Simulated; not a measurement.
**C2H4BFSe (SMILES C=C([SeH])BF): density, localisation and related maps**

```xyz
9

C     0.5627    0.9333    0.9951
C    -0.1022    0.0109    0.2890
Se   -1.5147   -0.9934    1.0735
B     0.3153   -0.2094   -1.1805
F    -0.2966   -1.1044   -1.9401
H     0.3512    1.1679    2.0341
H     1.3640    1.4915    0.5219
H    -1.7968   -1.7682   -0.1391
H     1.2055    0.4255   -1.6709
```

Geometry: PBE0-D4/def2-TZVP.

These are results of RKS PBE0-D4/def2-TZVPP, not measurements.

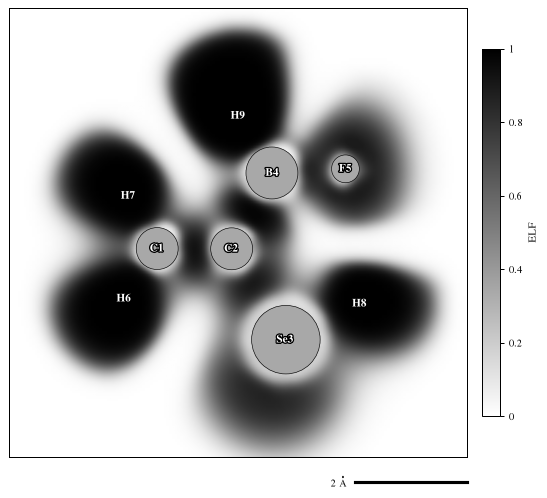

Figure 1. Electron localisation function on the molecular plane. Grey discs cover the atomic cores.

Question: What do the fields say about this system?

Answer:
- Atoms in the plane: C, Se, B, F and H.
- B–F (1.32 Å): the ELF peaks at about 0.85 between the atoms, as expected for a shared but strongly polarised pair.
- C–C (1.34 Å): the ELF peaks at about 0.95 between the atoms (a multiple bond).
- C–B (1.54 Å): the ELF peaks at about 1 between the atoms, as expected for localised, covalent bonding.
- C–Se (1.90 Å): the ELF peaks at about 0.90 between the atoms, as expected for localised, covalent bonding.
- C–H (1.09 Å): the ELF climbs to about 1 towards the hydrogen, as it does in any bond to H (a covalent bond by its length).
- The ELF also peaks beside Se3 and F5, away from the bonds: lone-pair regions.

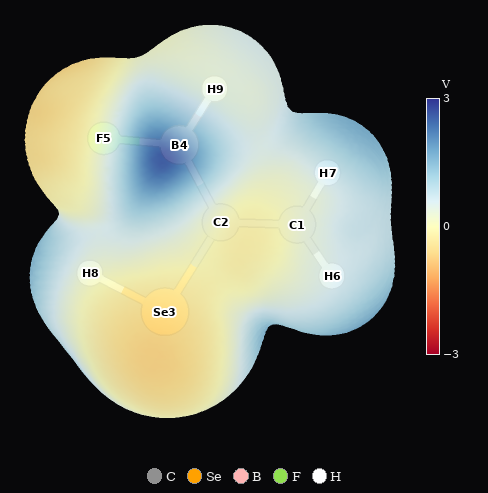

Figure 2. The electrostatic potential painted on the density surface at 0.004 e/bohr³, seen at a tilt; red is negative and blue positive.

Question: Which sites attract a positive test charge, and which a negative one?

Answer: A positive charge is drawn to the negative regions and a negative charge to the positive ones. The most negative region (about −0.7 V) lies over Se3 and F5, the most positive (about +2.5 V) over B4.

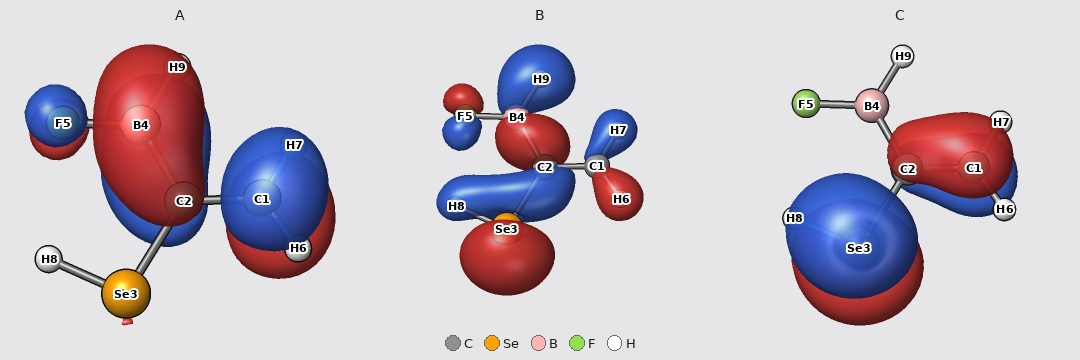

Figure 3. Three frontier orbitals at ±0.1 Å⁻³ᐟ² (blue and red are the two phases), in no order.

Question: Which picture is the HOMO−1, the HOMO and the LUMO?

Answer: B is the HOMO−1 (−8.82 eV). Its weight (Hirshfeld) is mainly on Se3 (about 35 %), C2 (about 20 %), B4 (about 15 %) and H9 (about 10 %); it is symmetric in the molecular plane (an in-plane orbital: σ, lone-pair or in-plane π type). C is the HOMO (−6.60 eV). By Hirshfeld shares it lies mainly on Se3 (about 70 %), C1 (about 15 %) and C2 (about 10 %); it changes sign across the molecular plane (π type); π-bonding across C1–C2. A is the LUMO (−1.83 eV). It lies mainly on B4 (about 35 %), C1 (about 30 %), C2 (about 15 %) and F5 (about 5 %); it changes sign across the molecular plane (π type); π-bonding across C2–B4; π-antibonding (a node) across C1–C2.

Question: What is the HOMO–LUMO gap?

Answer: 4.77 eV between the orbital energies.

Timing: the PBE0-D4/def2-TZVPP single point behind this (9 atoms in its input) needed 3 s of wall time on 4 threads of Arm Neoverse V1. Command: `dft run in.yaml --threads 4 --pin off --events-out ev --progress --plain --max-ram 10444MiB`. The host was shared, and the program was a development build.
